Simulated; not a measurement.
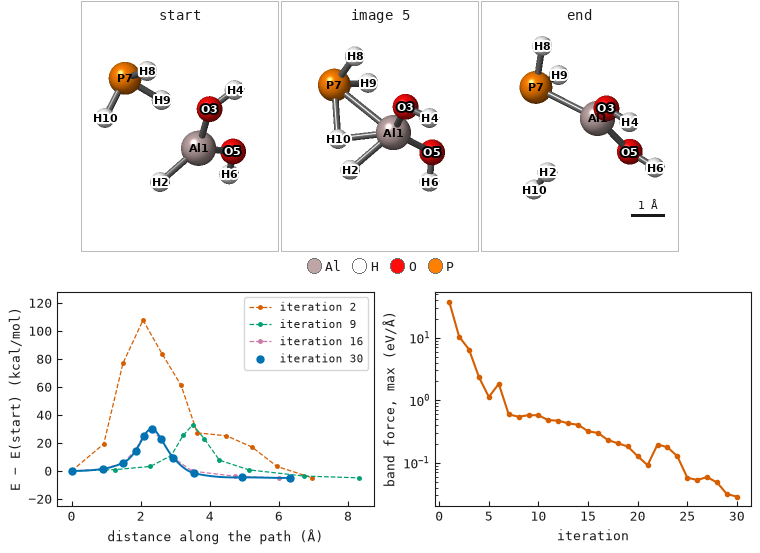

NEB run on AlPH6O2, made up at the start of AlH$_{3}$O$_{2}$ and PH3. Images are numbered from 0 (start) to 10 (end). The plot follows the band through its iterations. Style: ball-and-stick. Shown from a free direction.

Computed with an electronic-structure code, RKS PBE0-D4/6-31G*. Set-up: 9 movable images; climbing image; force threshold 0.03 eV/Å; iteration limit 38; starting path through a guess of the saddle point.

Question: Did the band converge, and can the barrier be trusted?

Answer: The run is converged, with reservations. The band converged in 30 iterations. The largest component of the band force went from 38 to 0.029 eV/Å. The climbing image converged on the top of the path. Its curvatures weren't checked. The first iteration put the highest image at 372.0 kcal/mol. The highest point, image 5, lies 30.1 kcal/mol above the start and 35.1 kcal/mol above the end; the end is at −5.0 kcal/mol relative to the start.

Limits of the set-up: the start holds two separate molecules, 2.7 Å apart at their closest, whose relative position is a soft coordinate.

Cost: 17 min on 1 thread of Arm Neoverse V1 (shared host), peak memory 0.17 GiB.
